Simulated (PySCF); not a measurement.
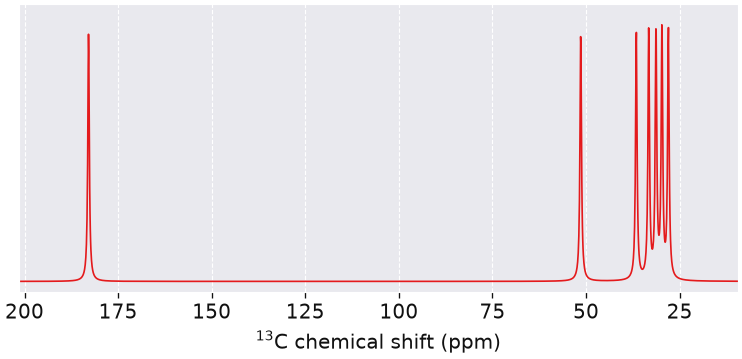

GIAO shifts, PBE0/pcSseg-1 in PySCF 2.14.0, at a GFN2-xTB geometry (no frequency check), against TMS for ¹³C computed at the same level. Gas phase, fully decoupled, line heights follow the number of nuclei, widths are arbitrary (no quadrupolar broadening); values of one conformer, averaged over methyl-type rotors and exact or near symmetry; other conformers aren't averaged in.

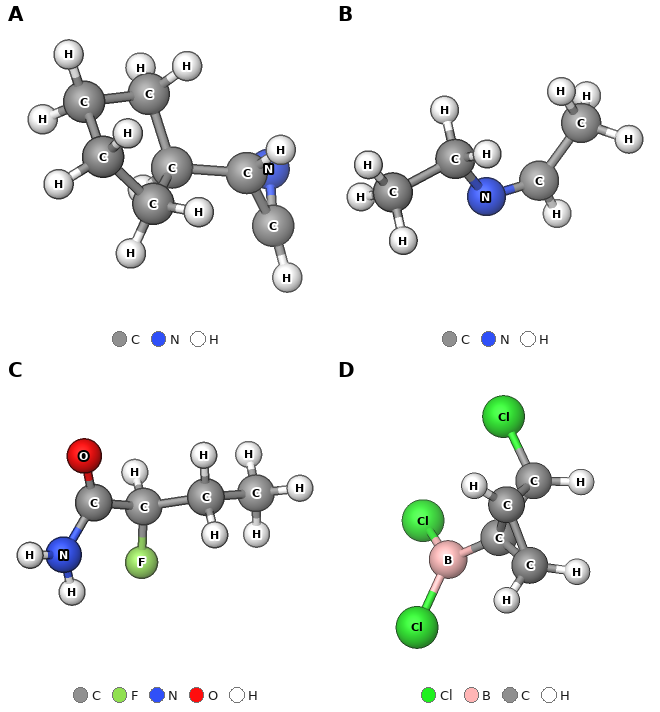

**Which molecule was computed? Choose among the lettered structures.**

Structure A, C₇H₁₁N, SMILES C1=N[C@H]1C1CCCC1. Its ¹³C signals: 182.9 (1 C), 51.4 (1 C), 36.6 (1 C), 33.3 (1 C), 31.3 (1 C), 29.7 (1 C), 28.0 (1 C) ppm.

Caveats: the tight-binding geometry is rougher than a DFT one and adds to the error.

Run times: 4 timed runs behind this (PBE0/pcSseg-1 NMR shielding; inputs of 12 to 19 atoms) took 8.9 to 61 s of wall time each, on one thread of Arm Neoverse N1 or Arm Neoverse V2. The hosts were shared with other jobs.
